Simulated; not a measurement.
# Simulated STM of Fe monolayer on Mo(110), started antiferromagnetic, part 2 of 4

Aim: Tersoff-Hamann images and vacuum spectra of Fe monolayer on Mo(110), started antiferromagnetic.

Plane-wave DFT, PBE, built-in PAW (the session's first sound run).

So far, work function, upper face (eV): step 2 (relaxing the slab) 4.26.

In doubt: warnings of the run leave room for a lower electronic state, so energies may not be the lowest and differences between runs may mislead.

## 3. Images and spectra

This step: plane-wave DFT, PBE, built-in PAW; Tersoff-Hamann images.

In the Tersoff-Hamann model the current follows the density of the states between the Fermi level and the bias, at the tip's place. That density is a faint tail, so the mesh is dense, empty bands are added and converged tightly, and narrow windows give the spectrum.

Input file input.yaml:

```yaml
crystal:
  lattice:
    - [4.4547727215, 0.0, 0.0]
    - [0.0, 3.15, 0.0]
    - [0.0, 0.0, 25.718626612]
  atoms:
    - { symbol: Mo, position: [0.0, 0.0, 0.330499763] }
    - { symbol: Mo, position: [0.5, 0.5, 0.330499763] }
    - { symbol: Mo, position: [0.0, 0.5, 0.4171057235] }
    - { symbol: Mo, position: [0.5, 0.0, 0.4171057235] }
    - { symbol: Mo, position: [0.0, 0.0, 0.5041356637] }
    - { symbol: Mo, position: [0.5, 0.5, 0.5041356687] }
    - { symbol: Mo, position: [0.0, 0.5, 0.5918554044] }
    - { symbol: Mo, position: [0.5, 0.0, 0.5918554097] }
    - { symbol: Fe, position: [0.0, 0.0, 0.6662017982], spin: 3.0 }
    - { symbol: Fe, position: [0.5, 0.5, 0.6662018009], spin: -3.0 }
magnetization:
  spin_polarized: true
kpoints:
  mp_grid: { grid: [14, 20, 1] }
hamiltonian:
  xc: pbe
scf:
  occupations: { method: fermi_dirac, width: 0.05 }
  convergence: { dr2_threshold: 1.0e-09 }
  n_extra_bands: 22
efield:
  axis: 3
  dipole_correction: true
  ramp_position: 0.97
  ramp_width: 0.06
output:
  band_densities:
    - { e_range: [-0.05, 0] }
    - { e_range: [-0.4, 0] }
    - { e_range: [-1.2, 0] }
    - { e_range: [0, 0.05] }
    - { e_range: [0, 0.4] }
    - { e_range: [0, 1.2] }
    - { e_range: [-2.0, -1.8] }
    - { e_range: [-1.8, -1.6] }
    - { e_range: [-1.6, -1.4] }
    - { e_range: [-1.4, -1.2] }
    - { e_range: [-1.2, -1.0] }
    - { e_range: [-1.0, -0.8] }
    - { e_range: [-0.8, -0.6] }
    - { e_range: [-0.6, -0.4] }
    - { e_range: [-0.4, -0.2] }
    - { e_range: [-0.2, 0.0] }
    - { e_range: [0.0, 0.2] }
    - { e_range: [0.2, 0.4] }
    - { e_range: [0.4, 0.6] }
    - { e_range: [0.6, 0.8] }
    - { e_range: [0.8, 1.0] }
    - { e_range: [1.0, 1.2] }
    - { e_range: [1.2, 1.4] }
    - { e_range: [1.4, 1.6] }
    - { e_range: [1.6, 1.8] }
    - { e_range: [1.8, 2.0] }
  band_residual_tolerance: 0.0001
  dos: { projected: true, e_range: [-5, 4] }
  write_potential: true
  write_density: true
  volumetric_format: npy
```

Launch:

```bash
dft run input.yaml --threads 4 --pin off --max-ram 12288MiB --backend cpu --events-out ev --progress --plain --runs-dir out
```

Numbers of over 12 decimals in the logs are rounded to 6 here.

The program printed:

```text
[...]
Crystal: 10 atoms, lattice volume = 360.898 Å³
Basis set: ecut = 420 eV, 7065 PW (Γ)
Bands: 94, of which v1, the nominal top of the filled ones, is band 72 counted from 1 (71 counted from 0)
Symmetry: 4 space group operations
k-points: 88 of 280
[...]
Starting moments: Σ|m| = 6 μB on 2 of 10 sites
[...]
SCF iter   1: F=—  HF=-48609.085272 eV  |F-HF|=—  |Δ(HF+E_count)|=         —  Δρ=3.39e-2 (↑3.39e-2 ↓3.39e-2)  dr2=6.04e1  dr2_m=2.25e-1  M=0.000 μB ∫|m|=5.649 μB  β_m=0.30  ethr=3.10e-3  p=-0.000 e·Å  D=-1.65e-6 V/Å  ΔV_dip=0.00 eV  dr2_dipole=1.51e1  V_vac-E_F(+/−)=6.40/6.40 eV  ⟨swp⟩=7.7  Hψ=70399  notcnv=0  defer=497
[...]
SCF iter  17: F=-48603.882706 eV  HF=-48603.882706 eV  |F-HF|=9.46e-11  |Δ(HF+E_count)|=  3.86e-10  Δρ=1.30e-7 (↑1.30e-7 ↓1.11e-7)  dr2=3.86e-10  dr2_m=8.38e-12  M=-0.000 μB ∫|m|=5.916 μB  ethr=1.00e-12  p=0.027 e·Å  D=1.38e-2 V/Å  ΔV_dip=-0.35 eV  dr2_dipole=1.22e-12  V_vac-E_F(+/−)=4.26/4.61 eV  ⟨swp⟩=12.3  Hψ=68440  notcnv=0
SCF 1 converged in 17 iterations: F = -48603.882706 eV  dr2 = 3.86e-10
[...]
NSCF: frozen V_eff on 58 k-points
efield: sawtooth ramp at fractional position 0.9700 (kept from the solve that this one continues, or follows in the run), width 0.0600; the density the first Hamiltonian is built on has a dipole p = 0.027 e·Å; the dipole correction subtracts the counter field D = 1.38e-2 V/Å, which shifts the + side's vacuum level by -0.35 eV against the − side's; the planar-averaged density in the ramp window peaks in size at 1.4e-5 e/Å³
SCF converged after 17 iterations
Magnetization: -0.0000 μB (72.0000 up, 72.0000 down)
Absolute magnetization: 5.9204 μB (∫|ρ↑−ρ↓|, with the PAW one-centre terms)
[...]
Per-site moments (μB) at R_I (Å): [(0.086317, 1.125292), (-0.086317, 1.125292), (-0.028196, 1.125292), (0.028196, 1.125292), (0.032790, 1.125292), (-0.032790, 1.125292), (-0.134193, 1.021860), (0.134193, 1.021860), (2.382544, 1.021860), (-2.382546, 1.021860)]
Free energy (F): -48603.882706 eV
[...]
Internal energy: -48603.801346 eV  (E = F + TS)
E sigma→0 (E₀):  -48603.842026 eV
Entropy (-TS):   -0.081359 eV (-8.136 meV/atom)
Fermi energy:    5.964855 eV
Dipole field:    D = 0.013785 V/Å  (p = 0.027493 e·Å, saw-weighted, corrected)
Work function:   Φ+ = 4.2602 eV   Φ− = 4.6147 eV
[...]
--- Band table (eV; the first three rows and the last of 176) ---
  k-point 0 ↑: bands = [... 68 lower, 5.6934, 5.7640, 6.2452, 6.4945, 6.7261, 6.7448, 6.7956, 6.9619, ... 18 higher]
  k-point 1 ↑: bands = [... 68 lower, 5.7007, 5.7418, 6.2207, 6.4165, 6.6562, 6.6565, 6.9077, 7.0049, ... 18 higher]
  k-point 2 ↑: bands = [... 68 lower, 5.6717, 5.6860, 6.1331, 6.2896, 6.5261, 6.5853, 6.7787, 7.0347, ... 18 higher]
  k-point 87 ↓: bands = [... 68 lower, 6.1600, 6.2483, 6.4358, 6.6215, 7.2888, 7.3718, 7.5005, 7.5080, ... 18 higher]
--- Band densities, each state counted as filled ---
  window                                       electrons  max residual (eV)  cut levels
  e_range: [-0.05, 0]                0.228571 + 0.228571             2.2e-6           0
  e_range: [-0.4, 0]                 1.975000 + 1.975000             3.0e-6           0
  e_range: [-1.2, 0]                 5.853571 + 5.853571             3.0e-6           0
  e_range: [0, 0.05]                 0.264286 + 0.264286             2.9e-6           0
  e_range: [0, 0.4]                  2.246429 + 2.246429             1.1e-5           0
  e_range: [0, 1.2]                  7.214286 + 7.214286             5.0e-5           0
  e_range: [-2, -1.8]                1.532143 + 1.532143             2.6e-6           0
  e_range: [-1.8, -1.6]              1.560714 + 1.560714             2.6e-6           0
  e_range: [-1.6, -1.4]              1.446429 + 1.446429             2.2e-6           0
  e_range: [-1.4, -1.2]              1.267857 + 1.267857             2.4e-6           0
  e_range: [-1.2, -1]                0.992857 + 0.992857             2.6e-6           0
  e_range: [-1, -0.8]                0.839286 + 0.839286             2.6e-6           0
  e_range: [-0.8, -0.6]              0.767857 + 0.767857             3.0e-6           0
  e_range: [-0.6, -0.4]              1.278571 + 1.278571             2.9e-6           0
  e_range: [-0.4, -0.2]              1.125000 + 1.125000             3.0e-6           0
  e_range: [-0.2, 0]                 0.850000 + 0.850000             2.6e-6           0
  e_range: [0, 0.2]                  1.114286 + 1.114286             9.3e-6           0
  e_range: [0.2, 0.4]                1.132143 + 1.132143             1.1e-5           0
  e_range: [0.4, 0.6]                1.046429 + 1.046429             4.2e-5           0
  e_range: [0.6, 0.8]                1.132143 + 1.132143             5.0e-5           0
  e_range: [0.8, 1]                  1.264286 + 1.264286             5.0e-5           0
  e_range: [1, 1.2]                  1.525000 + 1.525000             4.9e-5           0
  e_range: [1.2, 1.4]                1.571429 + 1.571429             4.9e-5           0
  e_range: [1.4, 1.6]                1.625000 + 1.625000             4.6e-5           0
  e_range: [1.6, 1.8]                1.560714 + 1.560714             4.4e-5           0
  e_range: [1.8, 2]                  1.639286 + 1.639286             3.1e-5           0
```

Run time: 9.8 min. Hardware: 4 threads of Arm Neoverse V1, shared host; peak memory 5.5 GiB; 39 min of CPU time.

The column dr2 measures how far the density is from self-consistency, as an energy; F and HF (Harris–Foulkes) agree once it is small.

This step gave:

```
energy at zero smearing        : -48603.8420 eV
work function, upper face      : 4.260 eV
work function, lower face      : 4.615 eV
dipole along the normal        : 0.02749 e·Å
decay constant at -0.05 V      : 1.087 Å⁻¹
decay constant at -0.4 V       : 1.175 Å⁻¹
decay constant at -1.2 V       : 1.197 Å⁻¹
decay constant at +0.05 V      : 1.054 Å⁻¹
decay constant at +0.4 V       : 1.029 Å⁻¹
decay constant at +1.2 V       : 0.9617 Å⁻¹
step between the vacuum levels : -0.3545 eV
```

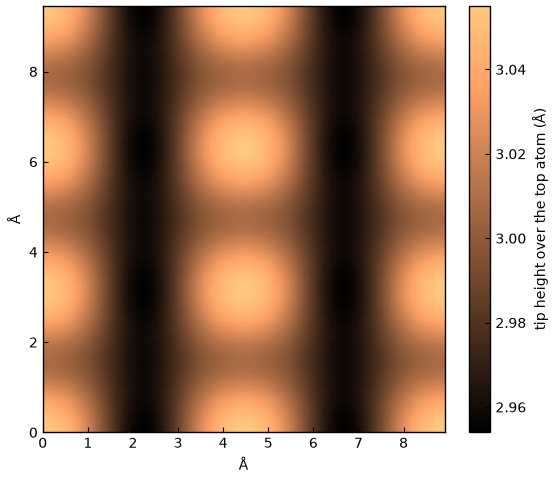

Tip height over the top atom over a1 and a2. Constant current at the density 3.234e-04 e/Å^3, sample bias +0.4 V, tip polarisation 0.4 along the up spin. The cell is repeated, with its origin at the lower left corner.

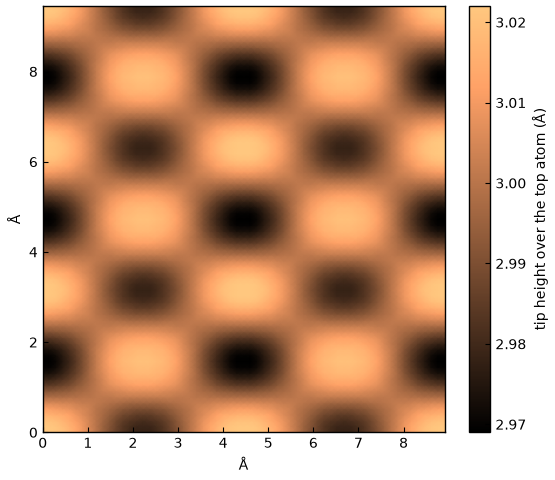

Tip height over the top atom over a1 and a2. Constant current at the density 1.270e-03 e/Å^3, sample bias +1.2 V, tip polarisation 0.4 along the up spin. The cell is repeated, with its origin at the lower left corner.

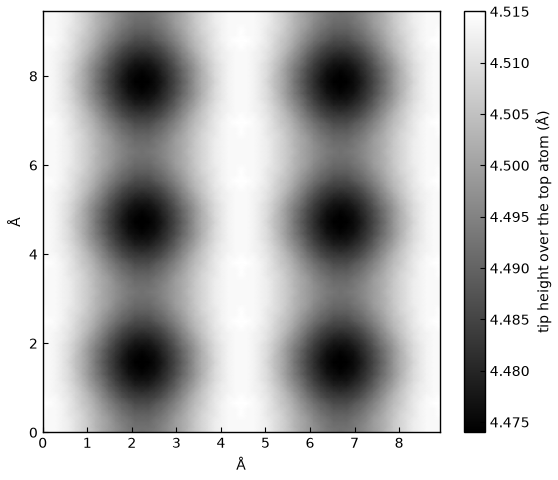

Tip height over the top atom over a1 and a2. Constant current at the density 4.884e-07 e/Å^3, sample bias -0.05 V, tip polarisation 0.4 along the up spin. The cell is repeated, with its origin at the lower left corner.

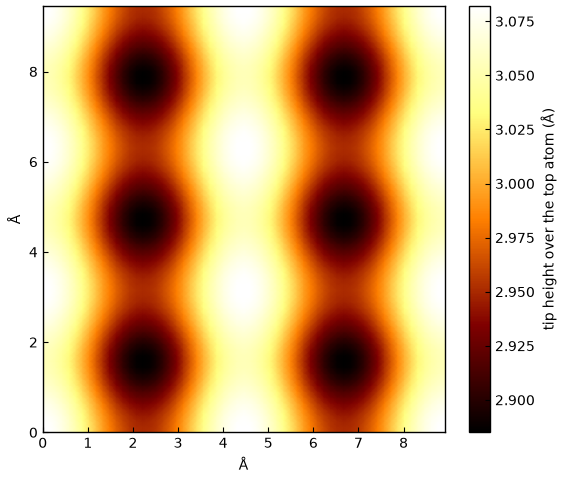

Tip height over the top atom over a1 and a2. Constant current at the density 5.043e-04 e/Å^3, sample bias -1.2 V, tip polarisation 0.4 along the up spin. The cell is repeated, with its origin at the lower left corner.

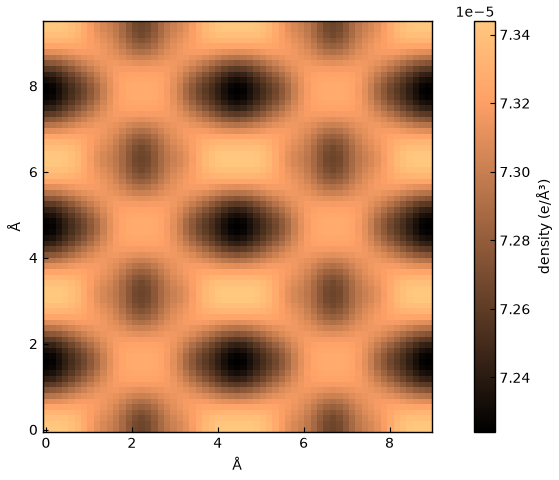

Density over a1 and a2. Constant height 4.5 Å over the top atom, sample bias +1.2 V, tip polarisation 0.4 along the up spin. The cell is repeated, with its origin at the lower left corner.

Local density of states 4 A over the top atom against energy, zero at the Fermi level; values in e/(Å³ eV):

```tsv
energy (eV)	mean over the cell	over the first top atom	over the second top atom	over Fe (atom 9)	over Mo (atom 7)
-1.90	2.7e-5	2.7e-5	2.7e-5	2.7e-5	2.7e-5
-1.70	9.0e-6	8.4e-6	8.4e-6	8.4e-6	9.3e-6
-1.50	8.4e-6	8.0e-6	8.0e-6	8.0e-6	8.5e-6
-1.30	1.2e-5	1.1e-5	1.1e-5	1.1e-5	1.2e-5
-1.10	1.6e-5	1.5e-5	1.5e-5	1.5e-5	1.6e-5
-0.90	2.3e-5	2.3e-5	2.3e-5	2.3e-5	2.3e-5
-0.70	4.2e-5	4.2e-5	4.2e-5	4.2e-5	4.2e-5
-0.50	9.7e-5	9.7e-5	9.7e-5	9.7e-5	9.7e-5
-0.30	2.8e-5	2.7e-5	2.7e-5	2.7e-5	3.0e-5
-0.10	3.2e-5	3.0e-5	3.0e-5	3.0e-5	3.3e-5
-0.03	2.9e-5	2.9e-5	2.9e-5	2.9e-5	3.0e-5
0.03	9.8e-5	9.7e-5	9.7e-5	9.7e-5	9.8e-5
0.10	8.7e-5	8.7e-5	8.7e-5	8.7e-5	8.7e-5
0.30	1.3e-4	1.3e-4	1.3e-4	1.3e-4	1.3e-4
0.50	9.9e-5	1.0e-4	1.0e-4	1.0e-4	9.7e-5
0.70	1.8e-4	1.8e-4	1.8e-4	1.8e-4	1.8e-4
0.90	2.0e-4	2.0e-4	2.0e-4	2.0e-4	2.0e-4
1.10	2.7e-4	2.8e-4	2.8e-4	2.8e-4	2.7e-4
1.30	2.4e-4	2.4e-4	2.4e-4	2.4e-4	2.3e-4
1.50	3.2e-4	3.3e-4	3.3e-4	3.3e-4	3.2e-4
1.70	2.5e-4	2.6e-4	2.6e-4	2.6e-4	2.5e-4
1.90	1.9e-4	1.9e-4	1.9e-4	1.9e-4	1.8e-4
```

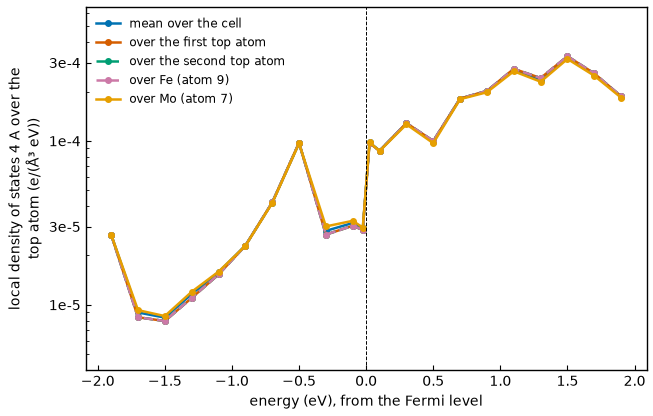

Local density of states 4 A over the top atom, plotted against energy.

The spin polarisation of the vacuum states at 4 A by energy, zero at the Fermi level:

```tsv
energy (eV)	mean over the cell	over the first top atom	over the second top atom	over Fe (atom 9)	over Mo (atom 7)
-1.90	-1.1e-6	0.199	-0.199	0.199	0.167
-1.70	-2.3e-6	0.0859	-0.0859	0.0859	0.133
-1.50	-1.1e-6	-1.2e-4	1.2e-4	-1.2e-4	-0.0295
-1.30	-7.7e-7	0.0407	-0.0407	0.0407	0.00158
-1.10	-7.6e-7	0.190	-0.190	0.190	0.120
-0.90	-1.0e-6	0.342	-0.342	0.342	0.271
-0.70	7.3e-7	0.437	-0.437	0.437	0.330
-0.50	2.2e-7	0.527	-0.527	0.527	0.421
-0.30	-1.7e-9	0.481	-0.481	0.481	0.197
-0.10	-2.2e-6	0.320	-0.320	0.320	0.175
-0.03	-4.0e-6	0.122	-0.122	0.122	0.0530
0.03	1.7e-6	0.301	-0.301	0.301	0.252
0.10	3.2e-7	0.252	-0.252	0.252	0.169
0.30	9.3e-7	0.106	-0.106	0.106	0.0805
0.50	1.2e-6	0.140	-0.140	0.140	0.113
0.70	-8.0e-7	-0.0245	0.0245	-0.0245	-0.0167
0.90	-1.5e-6	-0.0260	0.0260	-0.0260	-0.0386
1.10	9.7e-7	-0.132	0.132	-0.132	-0.119
1.30	7.8e-7	-0.244	0.244	-0.244	-0.205
1.50	5.6e-8	-0.144	0.144	-0.144	-0.121
1.70	1.7e-7	-0.252	0.252	-0.252	-0.264
1.90	-3.6e-7	-0.182	0.182	-0.182	-0.199
```

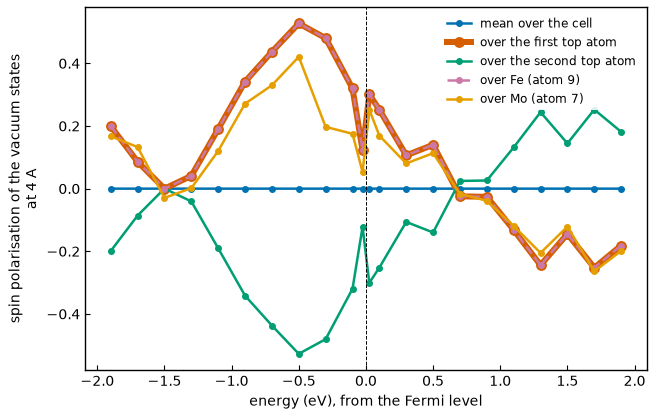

Spin polarisation of the vacuum states at 4 A against energy.

States from 0 to 0.05 eV. Planar mean of the window's density against height over the top atom:

```tsv
height over the top atom (Å)	planar mean of the window's density (e/Å³)
1.50	6.8e-4
1.75	4.4e-4
2.00	2.7e-4
2.25	1.7e-4
2.50	1.0e-4
2.75	6.4e-5
3.00	3.9e-5
3.25	2.3e-5
3.50	1.4e-5
3.75	8.3e-6
4.00	4.9e-6
4.25	2.9e-6
4.50	1.7e-6
4.75	9.8e-7
5.00	5.7e-7
5.25	3.3e-7
5.50	1.9e-7
5.75	1.1e-7
6.00	6.5e-8
6.25	3.7e-8
6.50	2.2e-8
6.75	1.3e-8
7.00	7.5e-9
```

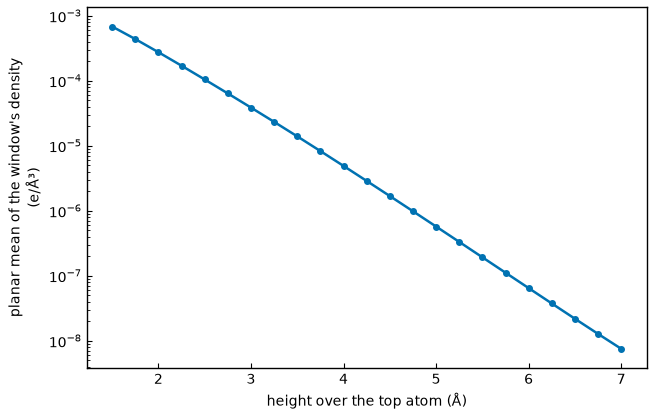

Planar mean of the window's density, plotted against height over the top atom.

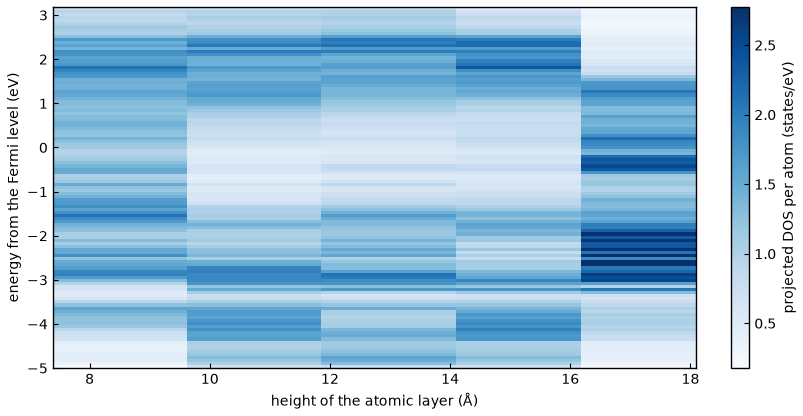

Projected DOS per atom over height of the atomic layer and energy from the Fermi level. Layers: Mo2 Mo2 Mo2 Mo2 Fe2 from below.

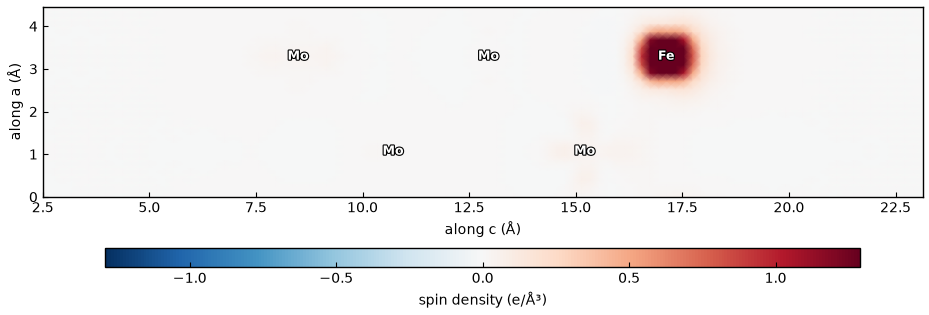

Spin density in the ca plane at fractional y = 0.000, with atoms of Mo and Fe within 0.2 Å of it. The map starts off the cell's origin, so that atoms lie inside it. The far vacuum is left out of the map.

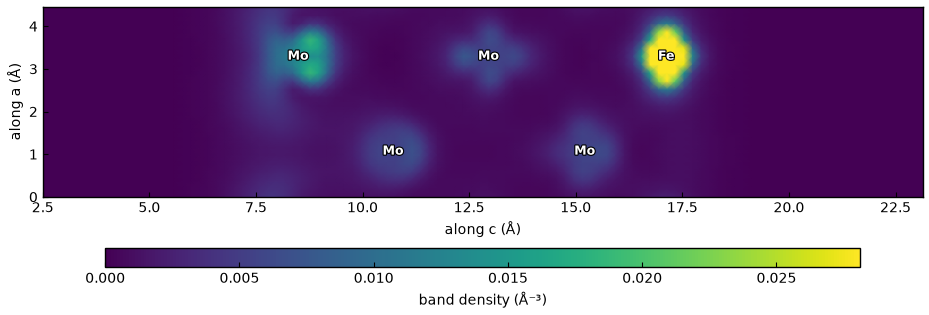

Band density in the ca plane at fractional y = 0.000, with atoms of Mo and Fe within 0.2 Å of it. The map starts off the cell's origin, so that atoms lie inside it. The far vacuum is left out of the map.

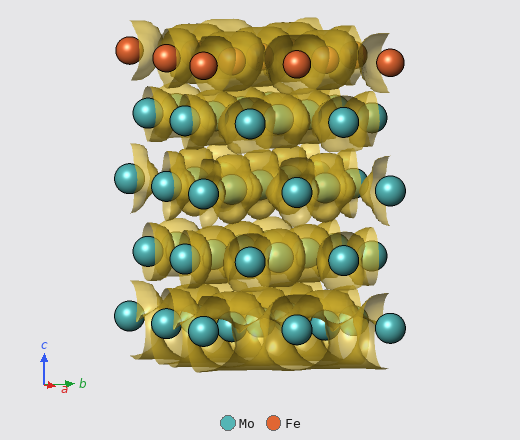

Surface of band density = 0.0022 Å⁻³, which holds about 70 % of the integral of its size. 2×2×1 cells are drawn.

(Continued in part 3 of 4.)

[Logs are printed without paths, hosts, clocks, repeated set-up lines and the standing remarks that a program may print on its own settings, such as how far it seeks lower states.]

[Hosts, paths, dates, database ids (printed as entryN), source tags and the programs' standing remarks are cut or masked in the printed files.]
